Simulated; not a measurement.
**F₂O₂S (SMILES O=S(=O)(F)F): density, localisation and related maps**

Input

```
crystal:
  periodic: [false, false, false]
  atoms:
    - {symbol: O, position_ang: [-0.388173, -0.151073, 1.421719]}
    - {symbol: S, position_ang: [0.070873, -0.096864, 0.095874]}
    - {symbol: O, position_ang: [1.129589, -0.862245, -0.418749]}
    - {symbol: F, position_ang: [-1.140880, -0.267578, -0.837449]}
    - {symbol: F, position_ang: [0.328593, 1.377759, -0.261405]}
basis:
  gaussian: {orbitals: def2-TZVPP}
hamiltonian: {xc: pbe0, dispersion: d4}
output: {orbitals: {seedname: orbitals}}
```

Command:

```sh
dft run in.yaml --threads 2 --pin off --events-out ev --progress --plain --max-ram 32768MiB --backend cpu
```

Geometry: PBE0-D4/def2-TZVP.

Method: RKS PBE0-D4/def2-TZVPP.

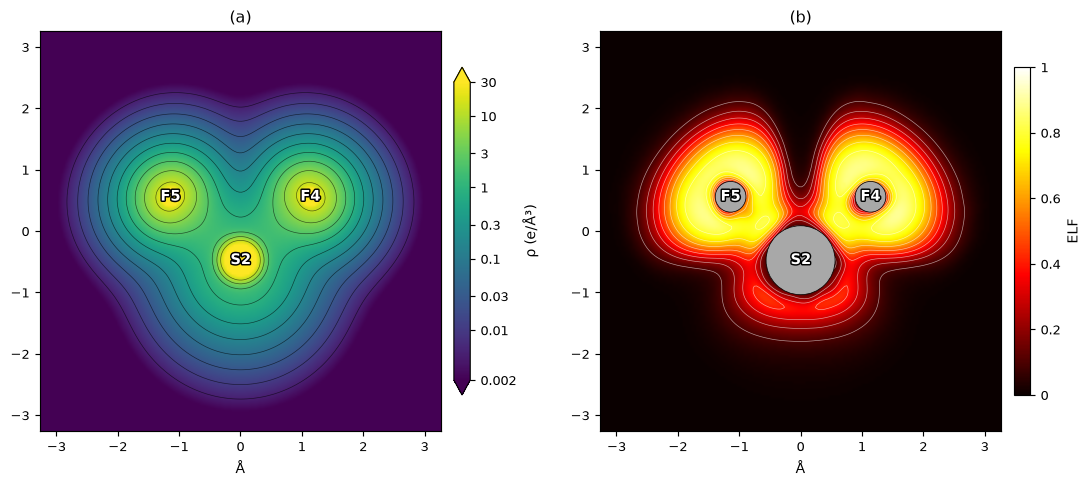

Figure 1. (a) electron density; (b) ELF on the plane of atoms F4, S2 and F5. Grey discs cover the atomic cores in the ELF map.

Read the bonding off the picture.

Answer.
- The plane passes through S and F nuclei.
- S–F (1.54 Å): the density is about 1.8 e/Å³ at the midpoint; the ELF peaks at about 0.80 between the atoms; a shared but strongly polarised pair.
- The ELF also peaks beside F5 and F4, away from the bonds: lone-pair regions.

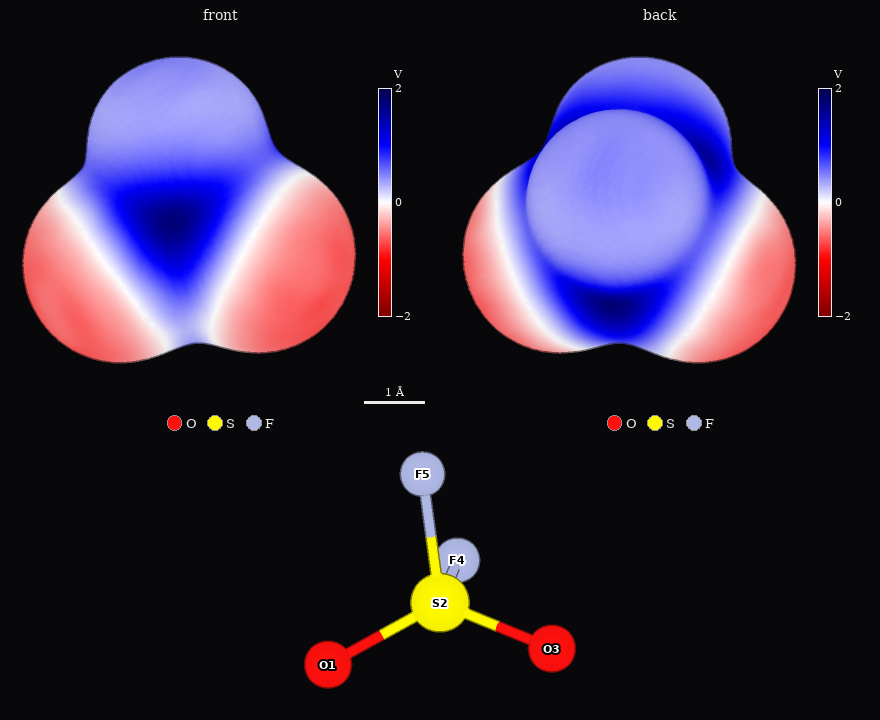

Figure 2. The electrostatic potential painted on the density surface at 0.002 e/bohr³, seen from the front and from behind; the colour scale runs from red (negative) to blue (positive). The bare structure is drawn below in the same view.

Describe the electrostatic potential map.

Answer. The most negative region (about −0.7 V) lies over O1 and O3, the most positive (about +1.7 V) over S2.

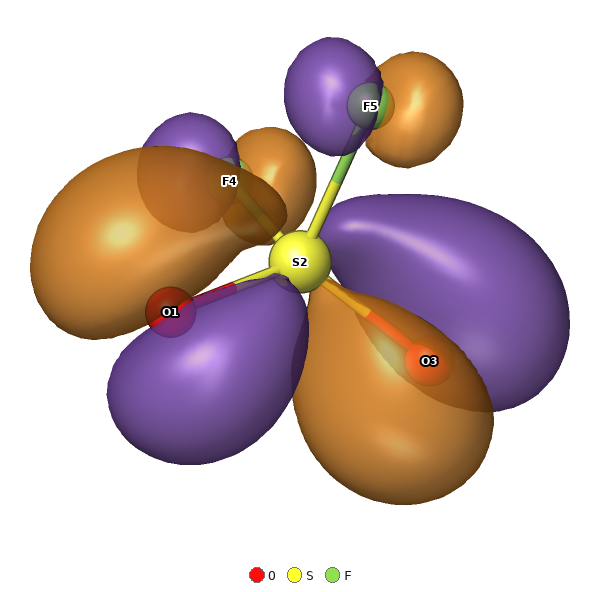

Figure 3. The HOMO at ±0.1 Å⁻³ᐟ² (orange and purple are the two phases), seen at a tilt.

Describe this orbital and give its energy.

Answer. By Hirshfeld shares it lies mainly on O1 (about 40 %) and O3 (about 40 %); largely a combination of lone pairs on O1 and O3. Its energy is −10.61 eV.

Cost: a run of the PBE0-D4/def2-TZVPP single point behind this (5 atoms in its input) needed 1.9 s of wall time on 2 threads (processor not recorded). The program was a development build.
